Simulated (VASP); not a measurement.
# InP (F-43m) under biaxial strain in the (001) plane

Strain engineering needs slopes: what does biaxial strain in the (001) plane do to the lattice and the band edges of InP?

Program: VASP 6.6.1. Level of theory: LDA; plane waves and PAW (In_d, P), in the first sound run; inputs show where later runs differ. Results are calculated unless marked as measured.

## Step 1: Starting point

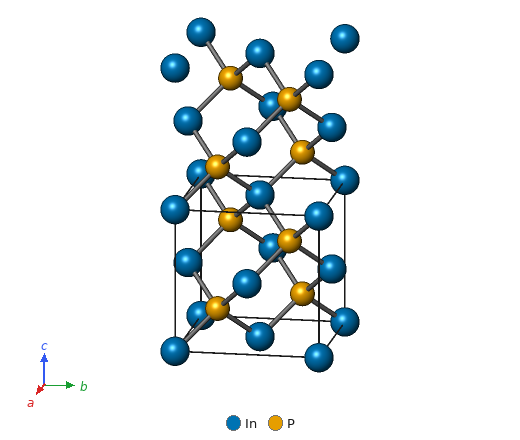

The cell as given, slightly off an axis (indium blue, phosphorus orange). 1×1×2 cells are drawn. This picture shows the conventional cell, with its axes. Bonds to atoms that aren't drawn are left out. Some periodic images of atoms are drawn too.

## Step 2: Relax the crystal, LDA

The series starts from the cell that this level prefers, so that zero strain is near zero stress.

This step took 2 runs in a row; the last is shown.

Level: LDA; plane waves and PAW (In_d, P).

Input file INCAR:

```
SYSTEM = InP
PREC = Accurate
ENCUT = 450
EDIFF = 1E-07
NELM = 120
ISMEAR = 0
SIGMA = 0.02
LREAL = .FALSE.
ALGO = Normal
GGA = CA
NBANDS = 15
LASPH = .TRUE.
LORBIT = 11
LWAVE = .FALSE.
LCHARG = .FALSE.
KPAR = 24
IBRION = 2
NSW = 40
ISIF = 3
EDIFFG = -0.005
POTIM = 0.4
```

Input file POSCAR:

```
InP
1.0
    0.0000000000      2.9143007955      2.9143007955
    2.9143007955      0.0000000000      2.9143007955
    2.9143007955      2.9143007955      0.0000000000
In P
1 1
Direct
    0.0000000000      0.0000000000      0.0000000000
    0.2500000000      0.2500000000      0.2500000000
```

Input file KPOINTS:

```
Automatic mesh
0
Gamma
9 9 9
0 0 0
```

Potentials, in the order of the species: In_d and P (LDA family, release 64).

Started as:

```
mpirun -np 24 vasp_std
```

The program printed:

```text
[banner, memory and clock lines left out]
running   24 mpi-ranks, on    1 nodes
[...]
|                                                                             |
|           W    W    AA    RRRRR   N    N  II  N    N   GGGG   !!!           |
|           W    W   A  A   R    R  NN   N  II  NN   N  G    G  !!!           |
|           W    W  A    A  R    R  N N  N  II  N N  N  G       !!!           |
|           W WW W  AAAAAA  RRRRR   N  N N  II  N  N N  G  GGG   !            |
|           WW  WW  A    A  R   R   N   NN  II  N   NN  G    G                |
|           W    W  A    A  R    R  N    N  II  N    N   GGGG   !!!           |
|                                                                             |
|     For optimal performance we recommend to set                             |
|       NCORE = 2 up to number-of-cores-per-socket                            |
|     NCORE specifies how many cores store one orbital (NPAR=cpu/NCORE).      |
|     This setting can greatly improve the performance of VASP for DFT.       |
[...]
|     Unfortunately you need to use the default for GW and RPA                |
|     calculations (for HF NCORE is supported but not extensively tested      |
|     yet).                                                                   |
|                                                                             |

 LDA part: xc-table for (Slater(with rela. corr.)+CA(PZ))
 , standard interpolation
 POSCAR, INCAR and KPOINTS ok, starting setup
[...]
entering main loop
       N       E                     dE             d eps       ncg     rms          rms(c)
DAV:   1     0.105700730423E+03    0.10570E+03   -0.77610E+03  1050   0.123E+03
DAV:   2    -0.282393452333E+01   -0.10852E+03   -0.10462E+03  1134   0.290E+02
DAV:   3    -0.992338063231E+01   -0.70994E+01   -0.70669E+01  1421   0.768E+01
DAV:   4    -0.101084350262E+02   -0.18505E+00   -0.18500E+00  1282   0.134E+01
[...]
DAV:  11    -0.967374252879E+01   -0.35849E-05   -0.30430E-05  1617   0.873E-02    0.675E-02
DAV:  12    -0.967374019584E+01    0.23329E-05   -0.51618E-06  1337   0.205E-02    0.122E-02
DAV:  13    -0.967374017371E+01    0.22136E-07   -0.42627E-07  1302   0.357E-03
   1 F= -.96737402E+01 E0= -.96737402E+01  d E =-.967374E+01
[...]
reached required accuracy - stopping structural energy minimisation
```

Run time: 7.4 s. Hardware: 24 MPI ranks of AMD EPYC 7R43, shared host; peak memory 3.3 GiB; 2.4 min of CPU time.

The logs omit lines about the potential files and the build; timing stands in the text.

Parts of OUTCAR (step 2):

```text
  Total       -0.0042519     -0.0042519     -0.0042519      0.0000000      0.0000000      0.0000000
  in kB       -0.1376136     -0.1376136     -0.1376136      0.0000000      0.0000000      0.0000000
  external PRESSURE =      -0.1376136 kB  Pullay stress =       0.0000000 kB

 POSITION                                       TOTAL-FORCE (eV/Angst)
 -----------------------------------------------------------------------------------
      0.00000      0.00000      0.00000         0.000000      0.000000      0.000000
      1.45715      1.45715      1.45715        -0.000000     -0.000000     -0.000000
 -----------------------------------------------------------------------------------
    total drift:                               -0.000000     -0.000000     -0.000000

  FREE ENERGIE OF THE ION-ELECTRON SYSTEM (eV)
  ---------------------------------------------------
  free  energy   TOTEN  =        -9.6737401737 eV

  energy  without entropy=       -9.6737401737  energy(sigma->0) =       -9.67374017

 reached required accuracy - stopping structural energy minimisation

[... 3 further parts left out ...]
[key lines of the parts left out:]
E-fermi :   5.2894
```

Numbers from this step:

| Quantity | Value |
| --- | --- |
| energy(sigma→0) of the program | -9.6737 eV |
| stress, compression positive | xx, yy, zz -0.01, -0.01, -0.01 GPa |
| volume | 49.503 Å³ |
| ionic steps | 1 |

## Step 3: Strain along the normal, LDA

One member in full: the plane is strained by 1 %, and the strain along the normal is moved by secant steps until the normal stress is under 0.012 GPa or five steps are spent; the atoms relax at each step.

This step took 3 runs, each at a new trial strain with the atoms of the one before; the last is shown.

Level: LDA; plane waves and PAW (In_d, P); cell typed or built by script.

Changes to INCAR since step 2:

```diff
@@ -15,7 +15,7 @@
 LCHARG = .FALSE.
-KPAR = 24
-IBRION = 2
-NSW = 40
-ISIF = 3
-EDIFFG = -0.005
-POTIM = 0.4
+KPAR = 6
+IBRION = 1
+NSW = 25
+ISIF = 2
+EDIFFG = -0.004
+POTIM = 0.3
```

Input file POSCAR:

```
InP
1.0
    0.0000000000      2.9434438030      2.8808075970
    2.9434438030      0.0000000000      2.8808075970
    2.9434438030      2.9434438030      0.0000000000
In P
1 1
Direct
    0.0000000000      0.0000000000      0.0000000000
    0.2500000000      0.2500000000      0.2500000000
```

KPOINTS is that of step 2.

Started as:

```
mpirun -np 6 vasp_std
```

The program printed:

```text
[banner, memory and clock lines left out]
running    6 mpi-ranks, on    1 nodes
[...]
[... a notice as in an earlier step ...]

 LDA part: xc-table for (Slater(with rela. corr.)+CA(PZ))
 , standard interpolation
 POSCAR, INCAR and KPOINTS ok, starting setup
[...]
entering main loop
       N       E                     dE             d eps       ncg     rms          rms(c)
DAV:   1     0.107981910601E+03    0.10798E+03   -0.78294E+03  2264   0.120E+03
DAV:   2    -0.268926455804E+01   -0.11067E+03   -0.10614E+03  2439   0.296E+02
DAV:   3    -0.990751713014E+01   -0.72183E+01   -0.71799E+01  2943   0.780E+01
DAV:   4    -0.100993411512E+02   -0.19182E+00   -0.19176E+00  2773   0.138E+01
[...]
DAV:  11    -0.967095547833E+01   -0.38811E-05   -0.29494E-05  3536   0.846E-02    0.613E-02
DAV:  12    -0.967095318128E+01    0.22970E-05   -0.50359E-06  2873   0.204E-02    0.115E-02
DAV:  13    -0.967095315811E+01    0.23178E-07   -0.42271E-07  2852   0.355E-03
   1 F= -.96709532E+01 E0= -.96709532E+01  d E =-.967095E+01
 BRION: g(F)=  0.146E-44 g(S)=  0.000E+00
 reached required accuracy - stopping structural energy minimisation
```

Run time: 19 s. Hardware: 6 MPI ranks; peak memory 0.85 GiB; 1.8 min of CPU time.

From OUTCAR (step 3):

```text
  Total       -0.2840428     -0.2840428      0.0000697      0.0000000      0.0000000      0.0000000
  in kB       -9.1167201     -9.1167201      0.0022373      0.0000000      0.0000000      0.0000000
  external PRESSURE =      -6.0770677 kB  Pullay stress =       0.0000000 kB

 POSITION                                       TOTAL-FORCE (eV/Angst)
 -----------------------------------------------------------------------------------
      0.00000      0.00000      0.00000         0.000000      0.000000      0.000000
      1.47172      1.47172      1.44040        -0.000000     -0.000000     -0.000000
 -----------------------------------------------------------------------------------
    total drift:                               -0.000000     -0.000000     -0.000012

  FREE ENERGIE OF THE ION-ELECTRON SYSTEM (eV)
  ---------------------------------------------------
  free  energy   TOTEN  =        -9.6709531581 eV

  energy  without entropy=       -9.6709531581  energy(sigma->0) =       -9.67095316

[... 1 part as in an earlier step ...]

[... 3 further parts left out ...]
[key lines of the parts left out:]
E-fermi :   5.2845
```

Numbers from this step:

| Quantity | Value |
| --- | --- |
| energy(sigma→0) of the program | -9.6710 eV |
| stress, compression positive | xx, yy, zz -0.91, -0.91, 0.00 GPa |
| ionic steps | 1 |

## Step 4: Band edges, HSE06 with spin-orbit coupling

Short lines in KPOINTS_OPT sample the zone centre along and across the axis, for masses, and the other valleys.

Level: HSE06, spin-orbit coupling; plane waves and PAW (In_d, P); cell typed or built by script.

Input file INCAR:

```
SYSTEM = InP
PREC = Accurate
ENCUT = 450
EDIFF = 1E-06
NELM = 100
ISMEAR = 0
SIGMA = 0.02
LREAL = .FALSE.
ALGO = Normal
LHFCALC = .TRUE.
AEXX = 0.25
GGA = PE
HFSCREEN = 0.2
LASPH = .TRUE.
LNONCOLLINEAR = .TRUE.
MAGMOM = 0 0 0 0 0 0
NBANDS = 28
GGA_COMPAT = .FALSE.
LSORBIT = .TRUE.
PRECFOCK = Fast
LWAVE = .FALSE.
LCHARG = .FALSE.
KPAR = 6
```

POSCAR is that of step 3.

Input file KPOINTS:

```
Automatic mesh
0
Gamma
5 5 5
0 0 0
```

Input file KPOINTS_OPT:

```
Line mode
6
Line-mode
Reciprocal
  0.00000000   0.00000000   0.00000000
  0.02292474   0.02292474  -0.00000000

  0.00000000   0.00000000   0.00000000
  0.00000000  -0.02342318  -0.02342318

  0.31000000   0.31000000   0.00000000
  0.50000000   0.50000000   0.00000000

  0.00000000   0.31000000   0.31000000
  0.00000000   0.50000000   0.50000000

  0.45000000   0.45000000   0.45000000
  0.50000000   0.50000000   0.50000000

  0.45000000   0.00000000   0.00000000
  0.50000000   0.00000000   0.00000000

  0.42500000   0.42500000   0.00000000
  0.42500000   0.44842318   0.02342318

  0.50000000   0.50000000   0.50000000
  0.48343731   0.51656269   0.50000000
```

Started as:

```
mpirun -np 6 vasp_ncl
```

The program printed:

```text
[banner, memory and clock lines left out]
running    6 mpi-ranks, on    1 nodes
[...]
[... a notice as in an earlier step ...]

|                                                                             |
|               ----> ADVICE to this user running VASP <----                  |
|                                                                             |
|     You enforced a specific xc type in the INCAR file but a different       |
|     [... a line on the potential file left out ...]
|     I HOPE YOU KNOW WHAT YOU ARE DOING!                                     |
|                                                                             |

 LDA part: xc-table for (Slater+PW92), standard interpolation
 found WAVECAR, reading the header
 POSCAR, INCAR and KPOINTS ok, starting setup
[...]
reading WAVECAR
 the WAVECAR file was read successfully
 initial charge from wavefunction
 entering main loop
       N       E                     dE             d eps       ncg     rms          rms(c)
DAV:   1    -0.100602602764E+02   -0.10060E+02   -0.10788E+00  1832   0.186E+01    0.397E+00
DAV:   2    -0.100655790044E+02   -0.53187E-02   -0.93236E-02  1732   0.374E+00    0.416E+00
DAV:   3    -0.100616547170E+02    0.39243E-02   -0.12653E-02  1928   0.170E+00    0.356E+00
DAV:   4    -0.100607455041E+02    0.90921E-03   -0.16249E-03  1824   0.573E-01    0.226E+00
DAV:   5    -0.100605909334E+02    0.15457E-03   -0.31249E-04  1760   0.235E-01    0.139E+00
DAV:   6    -0.100605435847E+02    0.47349E-04   -0.40336E-05  1776   0.970E-02    0.845E-01
DAV:   7    -0.100605263579E+02    0.17227E-04   -0.91563E-06  1640   0.436E-02    0.507E-01
DAV:   8    -0.100605213544E+02    0.50034E-05   -0.33851E-06  1376   0.198E-02    0.303E-01
DAV:   9    -0.100605208240E+02    0.53045E-06   -0.13351E-06  1284   0.110E-02
   1 F= -.10060521E+02 E0= -.10060521E+02  d E =-.264110E-17  mag=     0.0000     0.0000     0.0000
 Start KPOINTS_OPT (optional k-point list driver)
k-point batch [1-24\48]
       N       E                     dE             ncg
DAV:   1     0.195071089690E+04   -0.37526E+04     1344
DAV:   2    -0.200668202917E+04   -0.39574E+04     1352
DAV:   3    -0.247362019459E+04   -0.46694E+03     1704
DAV:   4    -0.250198790199E+04   -0.28368E+02     1660
DAV:   5    -0.250305992165E+04   -0.10720E+01     2144
DAV:   6    -0.250308429824E+04   -0.24377E-01     1936
DAV:   7    -0.250308482439E+04   -0.52615E-03     2108
DAV:   8    -0.250308483527E+04   -0.10884E-04     1800
DAV:   9    -0.250308483557E+04   -0.29842E-06     1192
k-point batch [25-48\48]
       N       E                     dE             ncg
DAV:   1     0.174244289316E+04   -0.96596E+04     1344
DAV:   2    -0.215835246524E+04   -0.39008E+04     1344
DAV:   3    -0.261944188573E+04   -0.46109E+03     1520
DAV:   4    -0.264362470055E+04   -0.24183E+02     1632
DAV:   5    -0.264469653059E+04   -0.10718E+01     2112
DAV:   6    -0.264471822570E+04   -0.21695E-01     1824
DAV:   7    -0.264471892529E+04   -0.69959E-03     2112
DAV:   8    -0.264471893694E+04   -0.11657E-04     1736
DAV:   9    -0.264471893718E+04   -0.24005E-06     1200
```

It took 66 min on 6 MPI ranks; peak memory 2.4 GiB.

Parts of OUTCAR (step 4):

```text
  LATTYP: Found a body centered tetragonal cell.
 ALAT       =     4.1626581463
 C/A-ratio  =     1.3841192314

 Subroutine GETGRP returns: Found  8 space group operations
 (whereof  8 operations were pure point group operations)

The static configuration has the point symmetry D_2d.

 Found     24 irreducible k-points:

   k-points           NKPTS =     24   k-points in BZ     NKDIM =    125   number of bands    NBANDS=     28

   dimension x,y,z NGX =    28 NGY =   28 NGZ =   30
   dimension x,y,z NGXF=    56 NGYF=   56 NGZF=   60

   ENCUT  =  450.0 eV  33.07 Ry    5.75 a.u.   7.12  7.12  7.20*2*pi/ulx,y,z

   NELECT =      18.0000    total number of electrons

  exchange ACFDT corr.  =         0.00000000  see jH, gK, PRB 81, 115126

 E-fermi :   5.0994

 k-point     1 :       0.0000    0.0000    0.0000
  band No.  band energies     occupation
    ...
     14       4.8079      1.00000
     15       4.9053      1.00000
     16       4.9053      1.00000
     17       4.9877      1.00000
     18       4.9877      1.00000
     19       6.4710      0.00000
     20       6.4710      0.00000
     21       9.5341      0.00000
     22       9.5341      0.00000
     23       9.9748      0.00000
    ...

 k-point     2 :       0.2000    0.0000    0.0000
  band No.  band energies     occupation
    ...
     14       2.0464      1.00000
     15       4.3859      1.00000
     16       4.3884      1.00000
     17       4.5238      1.00000
     18       4.5363      1.00000
     19       7.5696      0.00000
     20       7.5718      0.00000
     21      10.2265      0.00000
     22      10.2958      0.00000
     23      10.5347      0.00000
    ...

 POSITION                                       TOTAL-FORCE (eV/Angst)
 -----------------------------------------------------------------------------------
      0.00000      0.00000      0.00000         0.000000      0.000000      0.000000
      1.47172      1.47172      1.44040        -0.000000     -0.000000     -0.000000
 -----------------------------------------------------------------------------------
    total drift:                               -0.000001     -0.000000     -0.000015

  FREE ENERGIE OF THE ION-ELECTRON SYSTEM (eV)
  ---------------------------------------------------
  free  energy   TOTEN  =       -10.0605208240 eV

  energy  without entropy=      -10.0605208240  energy(sigma->0) =      -10.06052082

 Spin-Orbit-Coupling matrix elements
 Ion:    1  E_soc:     -0.0695204
 Ion:    2  E_soc:     -0.0010570

[... 1 part as in an earlier step ...]

[... 7 further parts left out ...]
```

This run gave:

| Property | Result |
| --- | --- |
| energy(sigma→0) of the program | -10.0605 eV |

## Step 5: The table

Hybrid runs start from orbitals of a short LDA run, not shown.

Runs beyond LDA use the data sets made with LDA; this shifts their levels slightly, and their total energies have another zero.

The other members went through these steps as far as the tables show, with the same cutoff and, step by step, the same mesh; 31 runs are not shown. The session took 43 core hours (wall time by ranks) on a shared machine.

```csv
in-plane strain (%),strain along the normal (%),"in-plane stress, tension positive (GPa)",energy above the unstrained row (meV/atom),"gap on the mesh, LDA (eV)"
-2.000,2.202,-1.979,6.068,0.620
-1.000,1.102,-0.957,1.505,0.613
-0.500,0.551,-0.467,0.383,0.608
0,-0.014,0.006,0.000,0.601
0.500,-0.574,0.468,0.346,0.544
1.000,-1.149,0.912,1.393,0.487
2.000,-2.306,1.762,5.492,0.378
```

Slopes at zero strain, from cubics through all rows: strain ratio -1.125, stress over strain 93 GPa. For a cubic crystal strained in (001) the ratio is −2C₁₂/C₁₁.

Band edges at HSE06 with spin-orbit coupling, counted from the valence-band top at Γ, spin-orbit pairs averaged, with one row partly withheld:

```csv
in-plane strain (%),gap (eV),conduction band at Γ (eV),Δ or X valley along z (eV),Δ or X valley along x (eV),L valley along [111] (eV),L valley along [-111] (eV),second valence level below the top (eV),third valence level below the top (eV)
-2.000,1.614,1.614,2.387,2.131,2.231,2.231,0.057,0.282
-1.000,1.602,1.602,2.350,2.226,2.268,2.268,0.045,0.178
-0.500,1.594,1.594,2.333,2.272,2.280,2.280,0.029,0.140
0,1.586,1.586,2.316,2.317,2.287,2.287,0.000,0.116
0.500,?,?,2.262,2.323,2.251,2.251,0.039,0.142
1.000,1.483,1.483,2.203,2.325,2.206,2.206,0.082,0.180
2.000,1.370,1.371,2.086,2.324,2.104,2.104,0.171,0.264
```

Conduction masses, in electron masses:

```csv
in-plane strain (%),"conduction mass at Γ, along the axis","conduction mass at Γ, across it","L [111] mass, longitudinal","L [111] mass, transverse along [1-10]"
-2.000,0.102,0.098,1.891,0.164
-1.000,0.098,0.096,1.954,0.154
-0.500,0.096,0.095,1.975,0.149
0,0.094,0.094,1.995,0.146
0.500,0.092,0.093,2.009,0.142
1.000,0.090,0.092,1.958,0.138
2.000,0.086,0.090,1.896,0.133
```

## Step 6: Working out the slope

The quantity to fit is the conduction level at Γ above the mean of the three top valence levels at HSE06 with spin-orbit coupling: 1.727, 1.677, 1.651, 1.624, 1.571, 1.516 eV in the rows shown.

Fitting a parabola to the 6 known rows (e: strain in %) gives E = − 7.31e-4 e² − 0.05295 e + 1.624 in eV; the residuals are 1.2e-4 eV r.m.s.

For the withheld row, e = 0.5, the fit gives 1.5977 eV.

## Step 7: The withheld row

The calculation gives 1.5972 eV, so the prediction is 0.0005 eV too high.

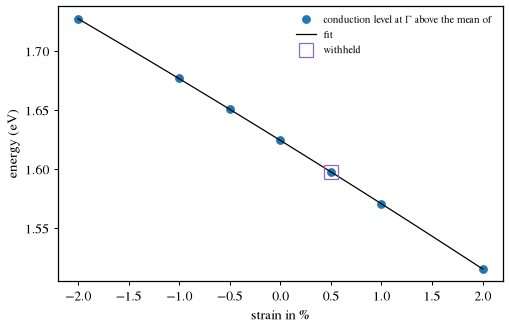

The rows, the fit and the withheld row.

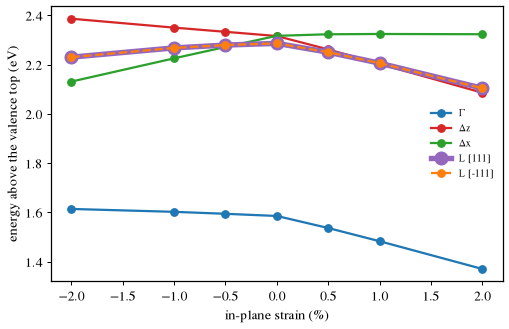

Conduction valleys at HSE06 with spin-orbit coupling.

## Step 8: Summary of results

```yaml
ratio_of_normal_to_in_plane_strain: -1.125
biaxial_modulus: 93 GPa
gap_of_the_unstrained_cell_hse06_with_spin_orbit_coupling: 1.59 eV
slope_at_zero_strain_of_the_conduction_level_at_gamma_above_the_mean_of_the_three_top_valence_levels_hse06_with_spin_orbit_coupling: -53 meV per %
error_of_the_predicted_row: 0.5 meV
```

As a check, the curvature of the energy gives 94 GPa for the same modulus (energy per volume = M × strain²), 0 % from the slope of the stress. At HSE06 with spin-orbit coupling the lowest conduction valley is Γ throughout, and the gap runs between 1.37 and 1.61 eV. Hole masses are left out throughout, since the top bands are degenerate or cross in many series; of conduction masses, those of the Γ, L and (for Si and Ge under (001) strain) Δ valleys are kept where they change by under an eighth between rows. HSE06 ran on a coarser mesh than the semilocal levels. Δ or X levels are the lowest on their line, refined by a parabola unless they lie at X; the gap is read from all points sampled and can differ from the lowest valley by some meV, or by tens of meV where strain moves the valence top off Γ. Temperature, zero-point motion and excitons are left out.

[Lines on the potential files, build, host, timing and source positions are cut from VASP's logs without a mark.]

[Logs are printed without paths, hosts, clocks, repeated set-up lines and the standing remarks that a program may print on its own settings, such as how far it seeks lower states.]

[Hosts, paths, dates, database ids (printed as entryN), source tags and the programs' standing remarks are cut or masked in the printed files.]

[In band tables of VASP the shares of atoms and orbitals are scaled to a sum of 1 inside the atoms' spheres.]
